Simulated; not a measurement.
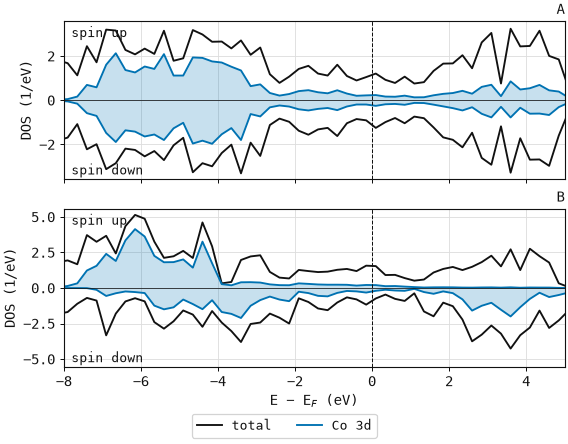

Spin-resolved densities of states of CoGeAsF, space group P1, 8 atoms in the cell, in two magnetic states on the same cell (spin down negative; each from its own Fermi level). Method: DFT with r2SCAN, PAW plane waves, Ueff = 5.24 eV on Co d, spin-polarised, 5×5×3 k mesh, 500 eV cutoff, Fermi-Dirac smearing of 0.1 eV.

Q: Which panel is which state: antiferromagnetic and ferromagnetic?

A: A is antiferromagnetic (net moment 0.1 μB, local moments 4.0 μB in all, metal); B is ferromagnetic (net moment 3.6 μB, local moments 4.1 μB in all, metal). Unequal spin channels mark a net moment; equal ones mean that moments cancel or are absent.

Q: Which of these states is lowest in energy?

A: The two lowest lie within 3 meV an atom, the antiferromagnetic one lower, which is too close to call at this level.

The structure was built from a prototype or by substitution, so it need not be a known phase.

Run times: of two timed runs behind this (inputs of 8 atoms), the shorter took 10 min of wall time and the longer 11 min, on one thread (processor not recorded). The program was a development build.
